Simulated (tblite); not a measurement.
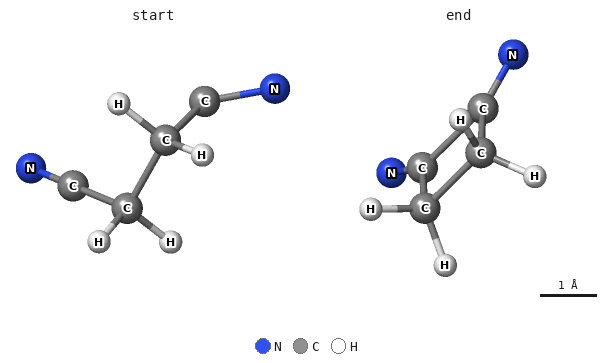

The structure of C4H4N2 (charge −1, multiplicity 2) before (left) and after (right) a relaxation, at one scale.

The picture is a ball-and-stick view, seen from a free direction.

These are results of GFN2-xTB geometry optimisation, gas phase (tblite), not measurements. 

**What changed between the two?**

The energy falls by 134.3 kJ/mol in 78 geometry steps. The atom that moves furthest after the best rigid fit is an N atom (1.45 Å). By element the largest moves are N 1.45 Å, H 0.99 Å, C 0.85 Å. Some distances before and after: C–C 2.858 → 1.639 Å, C–C 1.451 → 1.532 Å, C–N 1.285 → 1.205 Å, C–N 1.149 → 1.205 Å. New bonds form: C–C (2.86 → 1.64 Å). Bond angles that change, for instance: N–C–C 179.6° → 139.0°, C–C–C 110.5° → 92.0°, C–C–C 109.4° → 92.0°. Groups turn about C–C by about 65°, C–C by about 65°.

The GFN2-xTB geometry optimisation behind this (10 atoms in its input) needed 0.32 s of wall time on one thread of Arm Neoverse V1, with a peak memory of 0.18 GiB. The host was shared with other jobs.
